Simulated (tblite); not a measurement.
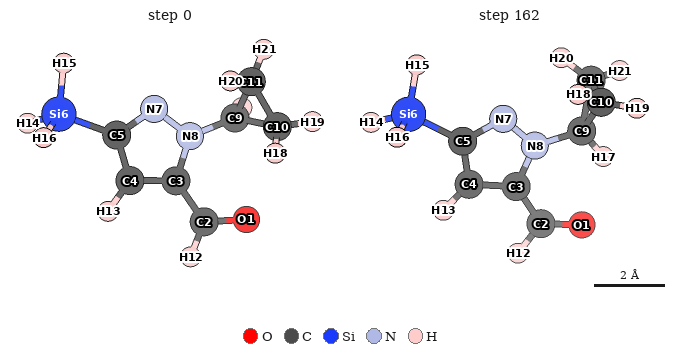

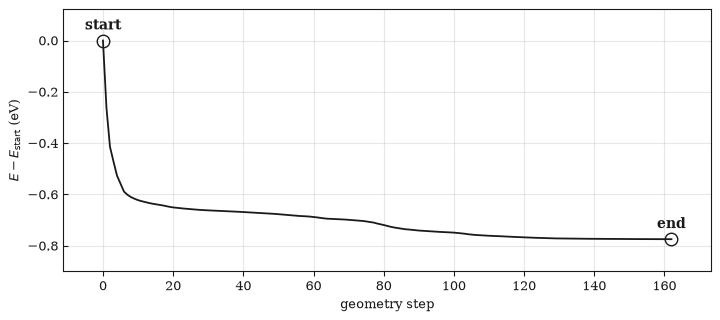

First and last geometry of a relaxation of C$_{7}$H$_{10}$N$_{2}$OSi, with the history of the run. Style: ball-and-stick. Shown at a tilt.

Computed with tblite 0.8.0, GFN2-xTB geometry optimisation, gas phase. 

> What do the curves and the structures tell?

It converged. H18 moves most after the best rigid fit: 2.15 Å. By element the largest moves are H 2.15 Å, C 1.13 Å, O 0.63 Å, N 0.60 Å, Si 0.45 Å. Near-neighbour distances that change, for instance: O1–C2 1.267 → 1.211 Å, C9–H17 1.122 → 1.081 Å, C9–C11 1.541 → 1.502 Å, C5–Si6 1.838 → 1.876 Å. Among the angles between lasting bonds that change: C3–C2–H12 123.0° → 112.2°, O1–C2–H12 114.3° → 120.8°, N8–C9–C11 111.5° → 118.0°. Among other motions, torsion angles change about N8–C9 by about 85°, C5–Si6 by about 25°. The energy falls by 0.774 eV in 162 geometry steps. Cost: 1.3 s on 1 thread of Arm Neoverse V2 (shared host).

```csv
step,"E − E(0), eV"
0,0.0000
1,-0.2632
2,-0.4143
3,-0.4716
4,-0.5266
5,-0.5577
6,-0.5890
7,-0.6014
8,-0.6104
9,-0.6167
10,-0.6222
18,-0.6455
26,-0.6584
34,-0.6647
42,-0.6704
50,-0.6769
58,-0.6853
66,-0.6958
74,-0.7032
82,-0.7260
90,-0.7406
98,-0.7471
106,-0.7577
114,-0.7634
122,-0.7683
130,-0.7715
138,-0.7727
146,-0.7736
154,-0.7740
162,-0.7743
```
